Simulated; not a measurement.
# Sr2La: a trial structure relaxed, part 2 of 3

The task: take a trial cell of Sr2La to zero force and stress.

DFT PBE, scalar-relativistic, plane waves, PAW. Earlier steps stand in the parts before.

## (3) Rough relaxation on the coarse mesh

input.yaml reads:

```yaml
crystal:
  lattice:
    - [0.0, 4.49348617, 4.49348617]
    - [4.49348617, 0.0, 4.49348617]
    - [4.49348617, 4.49348617, 0.0]
  atoms:
    - { symbol: Sr, position: [0.14524309, 0.14524309, 0.14524309] }
    - { symbol: Sr, position: [0.14524309, 0.14524309, 0.56427073] }
    - { symbol: Sr, position: [0.14524309, 0.56427073, 0.14524309] }
    - { symbol: Sr, position: [0.56427073, 0.14524309, 0.14524309] }
    - { symbol: La, position: [0.75, 0.75, 0.75] }
    - { symbol: La, position: [0.5, 0.5, 0.5] }
basis:
  ecutwfc: 420
kpoints:
  mp_grid: { grid: [4, 4, 4] }
hamiltonian:
  xc: pbe
scf:
  occupations: { method: gaussian, width: 0.1 }
  lower_state_search: "off"
output:
  forces: true
  stress: true
  eigenvalues: true
relax:
  adjacent_minimum: "off"
  f_tol: 0.04
  max_steps: 70
  cell: { stress_tol: 0.4 }
```

On the command line:

```console
dft run input.yaml --threads 1 --pin off --max-ram 2560MiB --backend cpu --events-out ev --progress --plain --runs-dir out
```

What it wrote:

```text
Warning: RAYON_NUM_THREADS=1 ignored (pool sized by the plan → 1); use --threads N
Engine: dft, x86_64-unknown-linux-gnu
Pseudopotentials: kind: paw
Pseudopotential: Sr, paw, valence charge 10, recommended cutoff 420 eV (normal), Sr.paw
Pseudopotential: La, paw, valence charge 11, recommended cutoff 420 eV (normal), La.paw
Functional definition: PBE
  parameter kappa = 0.804
  parameter beta = 0.06672455060314922
  exchange = pbe_x(kappa = kappa, mu = beta*pi^2/3)
  correlation = pbe_c(beta = beta)
Crystal: 6 atoms, lattice volume = 181.460 Å³
Basis set: ecut = 420 eV, 3527 PW (Γ), exchange–correlation on 90×90×90 points (8 copies of the dense FFT grid, shifted against one another)
Bands: 38, of which v1, the nominal top of the filled ones, is band 31 counted from 1 (30 counted from 0)
Symmetry: 24 space group operations
Space group: F-43m (ITA 216), of the structure as read, at distance tolerance 5.7e-5 Å
k-points: 8 of 64 (time reversal used)
Non-local potential: Sr, projectors of the file, l = 0: 3, l = 1: 2, l = 2: 2
Non-local potential: La, projectors of the file, l = 0: 3, l = 1: 2, l = 2: 2, l = 3: 3
PAW form: soft (Blöchl's): semilocal exchange-correlation on the pseudo side does not see the compensation charge
PAW one-centre angular grid: Sr, 110 points (default); XC on 64 Gauss nodes
PAW one-centre angular grid: La, 590 points (default); XC on 64 Gauss nodes
Initial density: superposition of atomic densities (neutral atoms: chi_scale 0, normalization atom), corrected by the library's trained network
Initial wavefunctions: pseudopotential atomic-orbital guess
Functional: x = pbe(κ = 0.804, μ = 0.2195149727645171), c = pbe(β = 0.06672455060314922)
SCF iter   1: F=—  HF=-26668.112604 eV  |F-HF|=—  |Δ(HF+E_count)|=         —  Δρ=1.04e-2  dr2=7.39e-1  ethr=1.77e-3  ⟨swp⟩=14.1  Hψ=2255  notcnv=0
preconditioner: auto → Kerker (q_TF=auto, 2.281 Å⁻¹)  [metal: Δε(μ)=0.039 eV  Ē_g=13.201 eV  σ=0.100 eV  W_gap=0.21  n_scr=26 (ndim 8)  ℏωp=19.1 eV  f_vac=0.000  D(μ)=12.58/eV (n_scr^D=136)]
SCF iter   2: F=—  HF=-26668.026272 eV  |F-HF|=—  |Δ(HF+E_count)|=   8.63e-2  Δρ=4.54e-3  dr2=9.05e-2  ethr=1.19e-3  ⟨swp⟩=3.2  Hψ=492  notcnv=0  defer=7
SCF iter   3: F=—  HF=-26668.015264 eV  |F-HF|=—  |Δ(HF+E_count)|=   1.10e-2  Δρ=1.48e-3  dr2=4.99e-3  ethr=1.46e-4  ⟨swp⟩=2.2  Hψ=372  notcnv=0  defer=7
SCF iter   4: F=—  HF=-26668.015242 eV  |F-HF|=—  |Δ(HF+E_count)|=   2.22e-5  Δρ=3.61e-4  dr2=2.44e-4  ethr=8.05e-6  ⟨swp⟩=2.5  Hψ=562  notcnv=0  defer=7
SCF iter   5: F=—  HF=-26668.015275 eV  |F-HF|=—  |Δ(HF+E_count)|=   3.36e-5  Δρ=1.20e-4  dr2=6.32e-5  ethr=3.93e-7  ⟨swp⟩=2.1  Hψ=449  notcnv=0  defer=7
SCF iter   6: F=—  HF=-26668.015430 eV  |F-HF|=—  |Δ(HF+E_count)|=   1.55e-4  Δρ=2.67e-5  dr2=1.38e-6  ethr=1.02e-7  ⟨swp⟩=2.0  Hψ=390  notcnv=0  defer=7
SCF iter   7: F=-26668.015431 eV  HF=-26668.015431 eV  |F-HF|=1.76e-9  |Δ(HF+E_count)|=   3.22e-7  Δρ=5.26e-6  dr2=5.31e-8  ethr=1.61e-10  ⟨swp⟩=15.0  Hψ=1994  notcnv=0
SCF 1 converged in 7 iterations: F = -26668.015431 eV  dr2 = 5.31e-8
relax step   1: F+E_penalty+E_count = -26668.01543058 eV  Δ(F+E_penalty+E_count) = +0.000e0 eV  max|allowed force component| = 2.778e0 eV/Å  Δτ_max = 0.0000 Å  P = +14.344 GPa  Ω = 181.460 Å³  (7 SCF iters, dr2 threshold 1.00e-7 eV, accepted)
Crystal: 6 atoms, lattice volume = 194.756 Å³
Basis set: ecut = 420 eV, 3839 PW (Γ), exchange–correlation on 90×90×90 points (8 copies of the dense FFT grid, shifted against one another)
Initial density: handed on by an earlier stage of this run
Initial wavefunctions: those handed on with the density
SCF iter   1: F=—  HF=-26672.479101 eV  |F-HF|=—  |Δ(HF+E_count)|=         —  Δρ=2.54e-2  dr2=6.39e0  ethr=3.10e-3  ⟨swp⟩=11.5  Hψ=1809  notcnv=0
preconditioner: auto → Kerker (q_TF=auto, 2.254 Å⁻¹)  [metal: Δε(μ)=0.029 eV  Ē_g=13.201 eV  σ=0.100 eV  W_gap=0.16  n_scr=26 (ndim 8)  ℏωp=18.8 eV  f_vac=0.000  D(μ)=15.11/eV (n_scr^D=168)]
SCF iter   2: F=—  HF=-26671.687143 eV  |F-HF|=—  |Δ(HF+E_count)|=   7.92e-1  Δρ=1.18e-2  dr2=1.08e0  ethr=3.10e-3  ⟨swp⟩=5.0  Hψ=551  notcnv=0  defer=1
SCF iter   3: F=—  HF=-26671.485526 eV  |F-HF|=—  |Δ(HF+E_count)|=   2.02e-1  Δρ=4.02e-3  dr2=1.13e-1  ethr=1.74e-3  ⟨swp⟩=3.9  Hψ=509  notcnv=0  defer=1
SCF iter   4: F=—  HF=-26671.468531 eV  |F-HF|=—  |Δ(HF+E_count)|=   1.70e-2  Δρ=1.28e-3  dr2=5.16e-3  ethr=1.82e-4  ⟨swp⟩=3.2  Hψ=658  notcnv=0  defer=1
SCF iter   5: F=—  HF=-26671.468286 eV  |F-HF|=—  |Δ(HF+E_count)|=   2.45e-4  Δρ=4.33e-4  dr2=4.63e-4  ethr=8.33e-6  ⟨swp⟩=2.0  Hψ=400  notcnv=0  defer=1
SCF iter   6: F=—  HF=-26671.468478 eV  |F-HF|=—  |Δ(HF+E_count)|=   1.93e-4  Δρ=9.31e-5  dr2=3.11e-5  ethr=7.47e-7  ⟨swp⟩=2.5  Hψ=551  notcnv=0  defer=1
SCF iter   7: F=—  HF=-26671.468483 eV  |F-HF|=—  |Δ(HF+E_count)|=   4.21e-6  Δρ=3.80e-5  dr2=8.51e-6  ethr=5.01e-8  ⟨swp⟩=3.0  Hψ=572  notcnv=0  defer=1
SCF iter   8: F=-26671.468481 eV  HF=-26671.468481 eV  |F-HF|=9.38e-8  |Δ(HF+E_count)|=   1.14e-6  Δρ=5.47e-6  dr2=1.57e-7  ethr=9.68e-10  ⟨swp⟩=11.6  Hψ=2179  notcnv=0
SCF 2 converged in 8 iterations: F = -26671.468481 eV  dr2 = 1.57e-7
relax step   2: F+E_penalty+E_count = -26671.46848131 eV  Δ(F+E_penalty+E_count) = -3.453e0 eV  max|allowed force component| = 9.336e-1 eV/Å  Δτ_max = 0.1953 Å  P = +10.630 GPa  Ω = 194.756 Å³  energy of the carried Pulay correction = -4.317e-4 eV  (8 SCF iters, dr2 threshold 6.00e-7 eV, accepted)
Crystal: 6 atoms, lattice volume = 223.923 Å³
Basis set: ecut = 420 eV, 4381 PW (Γ), exchange–correlation on 90×90×90 points (8 copies of the dense FFT grid, shifted against one another)
iter 1 solved again at ethr=2.42e-3 eV; its pass at ethr=3.10e-3 eV (dr2=1.50e0 eV) is discarded
SCF iter   1: F=—  HF=-26673.498564 eV  |F-HF|=—  |Δ(HF+E_count)|=         —  Δρ=1.21e-2  dr2=1.46e0  ethr=2.42e-3  ⟨swp⟩=1.0  Hψ=2225  notcnv=0
preconditioner: auto → Kerker (q_TF=auto, 2.203 Å⁻¹)  [metal: Δε(μ)=0.038 eV  Ē_g=1.471 eV  σ=0.100 eV  W_gap=0.21  n_scr=50 (ndim 8)  ℏωp=9.3 eV  f_vac=0.000  D(μ)=19.39/eV (n_scr^D=258)]
SCF iter   2: F=—  HF=-26673.324218 eV  |F-HF|=—  |Δ(HF+E_count)|=   1.74e-1  Δρ=4.83e-3  dr2=1.57e-1  ethr=2.35e-3  ⟨swp⟩=4.9  Hψ=646  notcnv=0
SCF iter   3: F=—  HF=-26673.302432 eV  |F-HF|=—  |Δ(HF+E_count)|=   2.18e-2  Δρ=1.46e-3  dr2=1.07e-2  ethr=2.53e-4  ⟨swp⟩=3.8  Hψ=514  notcnv=0
SCF iter   4: F=—  HF=-26673.301253 eV  |F-HF|=—  |Δ(HF+E_count)|=   1.18e-3  Δρ=5.48e-4  dr2=1.40e-3  ethr=1.72e-5  ⟨swp⟩=2.8  Hψ=570  notcnv=0
SCF iter   5: F=—  HF=-26673.301178 eV  |F-HF|=—  |Δ(HF+E_count)|=   7.54e-5  Δρ=2.18e-4  dr2=1.08e-4  ethr=2.26e-6  ⟨swp⟩=2.1  Hψ=437  notcnv=0
SCF iter   6: F=—  HF=-26673.301340 eV  |F-HF|=—  |Δ(HF+E_count)|=   1.62e-4  Δρ=5.98e-5  dr2=1.91e-5  ethr=1.75e-7  ⟨swp⟩=2.5  Hψ=492  notcnv=0
SCF iter   7: F=—  HF=-26673.301339 eV  |F-HF|=—  |Δ(HF+E_count)|=   1.15e-6  Δρ=1.96e-5  dr2=2.07e-6  ethr=3.08e-8  ⟨swp⟩=1.9  Hψ=354  notcnv=0
SCF iter   8: F=-26673.301339 eV  HF=-26673.301339 eV  |F-HF|=5.37e-8  |Δ(HF+E_count)|=   1.34e-8  Δρ=3.70e-6  dr2=8.69e-8  ethr=9.68e-10  ⟨swp⟩=12.1  Hψ=2149  notcnv=0
SCF 3 converged in 8 iterations: F = -26673.301339 eV  dr2 = 8.69e-8
relax step   3: F+E_penalty+E_count = -26673.30133882 eV  Δ(F+E_penalty+E_count) = -1.833e0 eV  max|allowed force component| = 3.478e-1 eV/Å  Δτ_max = 0.0740 Å  P = +6.224 GPa  Ω = 223.923 Å³  energy of the carried Pulay correction = -1.280e-3 eV  (8 SCF iters, dr2 threshold 6.00e-7 eV, accepted)
[... 13 lines left out ...]
relax step   4: F+E_penalty+E_count = -26674.26986497 eV  Δ(F+E_penalty+E_count) = -9.685e-1 eV  max|allowed force component| = 3.079e-2 eV/Å  Δτ_max = 0.0415 Å  P = +2.969 GPa  Ω = 255.884 Å³  energy of the carried Pulay correction = -2.082e-3 eV  (8 SCF iters, dr2 threshold 6.00e-7 eV, accepted)
[... 13 lines left out ...]
relax step   5: F+E_penalty+E_count = -26674.60196502 eV  Δ(F+E_penalty+E_count) = -3.321e-1 eV  max|allowed force component| = 3.461e-3 eV/Å  Δτ_max = 0.0038 Å  P = +0.262 GPa  Ω = 290.728 Å³  energy of the carried Pulay correction = -2.835e-3 eV  (8 SCF iters, dr2 threshold 6.00e-7 eV, accepted)
[... 12 lines left out ...]
relax step   6: F+E_penalty+E_count = -26674.66343310 eV  Δ(F+E_penalty+E_count) = -6.147e-2 eV  max|allowed force component| = 3.494e-3 eV/Å  Δτ_max = 0.0000 Å  P = +0.573 GPa  Ω = 290.728 Å³  stress off target by 5.73e-1 GPa  SCF on the basis re-selected at this cell (its energy is not comparable with the rows above)  (7 SCF iters)
[... 13 lines left out ...]
relax step   7: F+E_penalty+E_count = -26674.68178971 eV  Δ(F+E_penalty+E_count) = -1.836e-2 eV  max|allowed force component| = 4.825e-4 eV/Å  Δτ_max = 0.0005 Å  P = +0.133 GPa  Ω = 299.266 Å³  energy of the carried Pulay correction = -1.700e-4 eV  (6 SCF iters, dr2 threshold 6.00e-7 eV, accepted)
Basis set: ecut = 420 eV, 5817 PW (Γ), exchange–correlation on 108×108×108 points (8 copies of the dense FFT grid, shifted against one another)
iter 1 solved again at ethr=1.35e-7 eV; its pass at ethr=3.10e-3 eV (dr2=8.37e-5 eV) is discarded
SCF iter   1: F=—  HF=-26674.682050 eV  |F-HF|=—  |Δ(HF+E_count)|=         —  Δρ=1.12e-5  dr2=2.99e-7  ethr=1.35e-7  ⟨swp⟩=9.5  Hψ=3367  notcnv=0
preconditioner: auto → Kerker (q_TF=auto, 2.099 Å⁻¹)  [metal: Δε(μ)=0.012 eV  Ē_g=1.430 eV  σ=0.100 eV  W_gap=0.07  n_scr=58 (ndim 8)  ℏωp=8.0 eV  f_vac=0.000  D(μ)=26.17/eV (n_scr^D=330)]
SCF iter   2: F=—  HF=-26674.681934 eV  |F-HF|=—  |Δ(HF+E_count)|=   1.16e-4  Δρ=5.78e-6  dr2=4.17e-8  ethr=4.82e-10  ⟨swp⟩=3.8  Hψ=679  notcnv=0
SCF iter   3: F=—  HF=-26674.681934 eV  |F-HF|=—  |Δ(HF+E_count)|=   4.66e-8  Δρ=1.86e-6  dr2=1.54e-8  ethr=6.73e-11  ⟨swp⟩=2.8  Hψ=586  notcnv=0
SCF iter   4: F=-26674.681934 eV  HF=-26674.681934 eV  |F-HF|=8.73e-11  |Δ(HF+E_count)|=   2.28e-9  Δρ=5.45e-7  dr2=1.36e-9  ethr=6.19e-12  ⟨swp⟩=6.8  Hψ=1487  notcnv=0
SCF 8 converged in 4 iterations: F = -26674.681934 eV  dr2 = 1.36e-9
relax step   8: F+E_penalty+E_count = -26674.68193409 eV  Δ(F+E_penalty+E_count) = -1.444e-4 eV  max|allowed force component| = 5.038e-4 eV/Å  Δτ_max = 0.0000 Å  P = +0.132 GPa  Ω = 299.266 Å³  stress off target by 1.32e-1 GPa  SCF on the basis re-selected at this cell (its energy is not comparable with the rows above)  (4 SCF iters)
basis re-selected at this cell: Δ(F+E_penalty+E_count) = -1.444e-4 eV, ΔP = -0.001 GPa vs the last step (what re-selecting the basis moved, of the pressure what is left beyond the Pulay correction that the steps carried, after the strain that the cell walked since its last selection, with what the two solves' SCF thresholds leave and, on support functions, any second-order correction that the steps lacked; it is no measure of the basis error at this ecutwfc). The dense FFT grid was sized anew with the basis: this SCF ran on 54×54×54 points, the steps before it on 50×50×50, so part of this shift can come from that change (see relax.cell in the input reference). This SCF's stress stands 1.32e-1 GPa from its target on what of the cell is left free (relax.cell.stress_tol is 4.00e-1 GPa) and its largest allowed force component is 5.04e-4 eV/Å (relax.f_tol is 4.00e-2 eV/Å): within both
SCF converged after 4 iterations
Free energy (F): -26674.681934 eV
Harris-Foulkes:  -26674.681934 eV  (|F-HF|=8.73e-11)
Internal energy: -26674.551113 eV  (E = F + TS)
E sigma→0 (E₀):  -26674.616524 eV
Entropy (-TS):   -0.130821 eV (-21.804 meV/atom)
Fermi energy:    6.526836 eV
--- Per-component energies (eV) ---
  E_band       = -686.172804
  E_kinetic    = 1347.331919
  E_local      = -3893.172970  (includes V_loc(G=0)·N_el)
  E_nonlocal   = 1002.048272
  E_hartree    = 1037.390359
  E_xc         = -960.235150
  E_vxc        = -927.604132  (∫ρ·V_xc dr)
  E_paw        = -21611.232229  (= ΣΔE_a)
  E_vpaw       = -289.556963  (= ΣTr[D̂ρ^β])
  E_aug_tail   = -0.000005  (compensation charges beyond the density's cutoff)
  E_ewald      = -3596.681310
  E_smearing   = -0.130821  (= −TS)
  E_closure    = 0.000000  (closes the sum)
  Σ components = -26674.681934   (vs F -26674.681934, Δ=0.00e0)
--- Forces (eV/Å), atoms counted from 1 ---
  atom   1  Sr    -0.00050378    -0.00050378    -0.00050378
  atom   2  Sr     0.00050378     0.00050378    -0.00050378
  atom   3  Sr     0.00050378    -0.00050378     0.00050378
  atom   4  Sr    -0.00050378     0.00050378     0.00050378
  atom   5  La    -0.00000000     0.00000000    -0.00000000
  atom   6  La     0.00000000    -0.00000000     0.00000000
  max |Σ_I F_I| component: 3.36e-18 eV/Å
--- Stress (GPa, compression-positive) ---
        0.132258      -0.000000      -0.000000
       -0.000000       0.132258      -0.000000
       -0.000000      -0.000000       0.132258
  P = ⅓ Tr σ = 0.1323 GPa (1.323 kbar)
--- Band table (eV; the first three rows and the last of 8) ---
  k-point 0: bands = ["-29.7701", "-29.7189", "-29.7189", "-29.7189", "-27.4082", "-27.3998", "-12.2144", "-11.9129", "-11.9129", "-11.9129", "-11.8099", "-11.8099", "-11.6129", "-11.6129", "-11.6129", "-11.5941", "-11.5941", "-11.5941", "-11.0107", "-11.0107", "-11.0107", "-10.9497", "-10.9497", "-10.9497", "2.8023", "5.3702", "5.6782", "5.6782", "5.6782", "6.3769", "6.3769", "6.6082", "6.6082", "6.6082", "6.6262", "6.6262", "6.6262", "7.0866"]
  k-point 1: bands = ["-29.7647", "-29.7243", "-29.7189", "-29.7189", "-27.4073", "-27.4007", "-12.1658", "-11.8972", "-11.8916", "-11.8916", "-11.7972", "-11.7972", "-11.6636", "-11.6470", "-11.6470", "-11.6129", "-11.5972", "-11.5972", "-11.0091", "-11.0091", "-11.0049", "-10.9592", "-10.9499", "-10.9499", "3.1470", "5.0974", "5.6131", "5.6131", "5.6610", "6.1305", "6.4936", "6.4936", "6.6213", "6.6213", "6.7732", "6.7993", "6.7993", "7.0697"]
  k-point 2: bands = ["-29.7573", "-29.7318", "-29.7189", "-29.7189", "-27.4061", "-27.4019", "-12.1089", "-11.8736", "-11.8736", "-11.8371", "-11.7857", "-11.7372", "-11.7372", "-11.7283", "-11.7283", "-11.6128", "-11.5972", "-11.5972", "-11.0079", "-11.0076", "-11.0076", "-10.9600", "-10.9501", "-10.9501", "3.9275", "4.2024", "5.4963", "5.5808", "5.5808", "6.5385", "6.5385", "6.6124", "6.6221", "6.7519", "6.7519", "6.8143", "6.8143", "7.0534"]
  k-point 7: bands = ["-29.7446", "-29.7446", "-29.7189", "-29.7189", "-27.4041", "-27.4040", "-11.9878", "-11.9877", "-11.8249", "-11.8248", "-11.7607", "-11.7606", "-11.7470", "-11.7469", "-11.6567", "-11.6567", "-11.6359", "-11.6359", "-11.0142", "-11.0142", "-10.9794", "-10.9793", "-10.9478", "-10.9478", "4.5527", "4.5527", "4.9133", "4.9133", "6.0489", "6.0489", "6.5933", "6.5934", "6.6791", "6.6792", "6.8101", "6.8102", "6.9385", "6.9386"]
--- Relaxed structure (6 steps of the walk, 6 accepted, 2 SCFs on fresh bases) ---
  F+E_penalty+E_count = -26674.68193409 eV   max|allowed force component| = 5.038e-4 eV/Å   (the final SCF, on the basis selected at the relaxed cell)
  cell:  # Å, volume = 299.2661 Å³
    - [-8.095272317262869e-33, 5.30895638441017, 5.30895638441017]
    - [5.30895638441017, -2.0254103830759974e-33, 5.30895638441017]
    - [5.30895638441017, 5.30895638441017, -4.503035034071478e-33]
  atoms:
    - { symbol: Sr, position: [0.12500558113109175, 0.12500558113109175, 0.12500558113109175] }
    - { symbol: Sr, position: [0.12500558113109175, 0.12500558113109175, 0.6249832566067248] }
    - { symbol: Sr, position: [0.12500558113109175, 0.6249832566067248, 0.12500558113109173] }
    - { symbol: Sr, position: [0.6249832566067248, 0.12500558113109175, 0.12500558113109173] }
    - { symbol: La, position: [0.75, 0.75, 0.75] }
    - { symbol: La, position: [0.5, 0.5, 0.5] }
```

Wall time 2.1 min (1 thread of Intel Xeon at 2.50GHz (Skylake/Cascade Lake), shared host); peak memory 0.51 GiB.

The steps of the relaxation:

```csv
step,E - E(step 1) (eV/cell),largest force component (eV/Å),pressure (GPa),volume (Å³)
1,0.0000,2.7783,14.34,181.46
2,-3.4531,0.9336,10.63,194.76
3,-5.2859,0.3478,6.22,223.92
4,-6.2544,0.0308,2.97,255.88
5,-6.5865,0.0035,0.26,290.73
6,-6.6480,0.0035,0.57,290.73
7,-6.6664,0.0005,0.13,299.27
8,-6.6665,0.0005,0.13,299.27
```

Step 1 is the start. Steps 6, 8 each repeat the geometry before them on a plane-wave basis chosen anew, so the energy can jump there without any move.

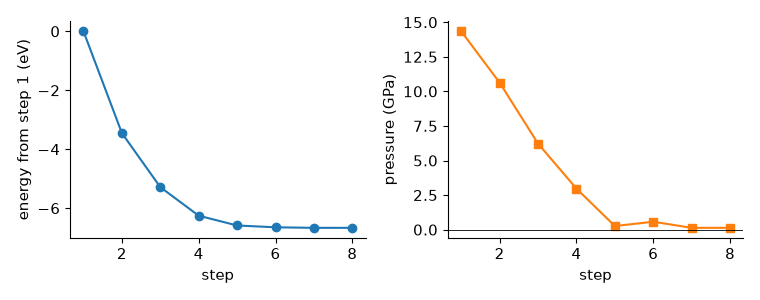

Energy and pressure along the relaxation.

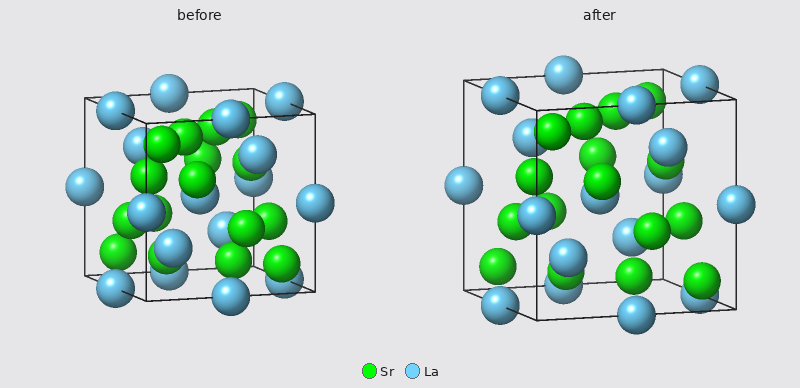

The structure before (left) and after (right) the relaxation, drawn at the same scale.

Lengths and angles in the start's conventional setting:

|  | before | after | change |
| --- | --- | --- | --- |
| a (Å) | 8.987 | 10.618 | +18.1 % |
| b (Å) | 8.987 | 10.618 | +18.1 % |
| c (Å) | 8.987 | 10.618 | +18.1 % |
| volume (Å³/atom) | 30.24 | 49.88 | +64.9 % |
| shortest distance (Å) | 2.663 | 3.754 | +41.0 % |
| space group (0.01 Å) | F-43m | Fd-3m | changed |

(Continued in part 3 of 3.)
